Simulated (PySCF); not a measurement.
```xyz
7
charge 0, multiplicity 1
C    -1.8082   -1.2114   -0.5530
C    -0.7709   -0.4165   -0.4499
Al    0.9225   -0.1994    0.2904
S     2.2746    1.5089    0.0687
H    -2.6660   -0.8962   -1.1534
H    -1.9049   -2.1894   -0.0838
H     1.4068    2.1685   -0.7188
```

What structure does this define?

The molecule is C2H3AlS. This geometry has Cs symmetry. All atoms lie on one plane. Coordination: 1 C trigonal planar; 1 C bent; 1 Al bent; 1 S bent.

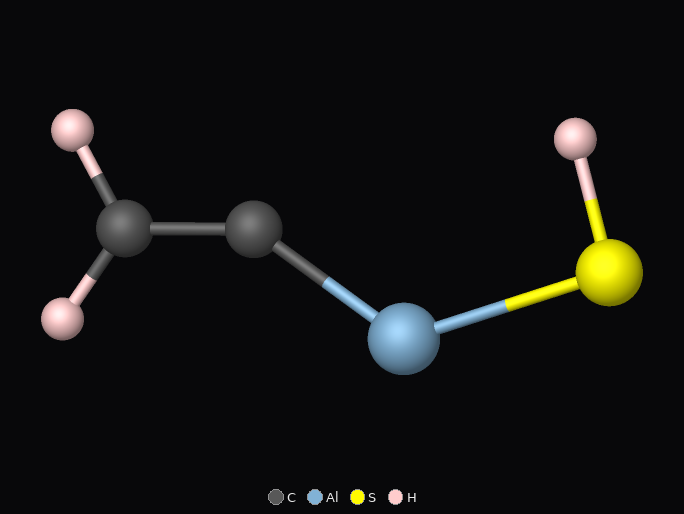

Simulated data, not a measurement (program: PySCF).

Time and hardware: the PBE-D4/def2-TZVPP run behind this (7 atoms in its input) took 13 s (wall time) on 2 threads of Intel Xeon at 2.6 GHz. The host was shared with other jobs.
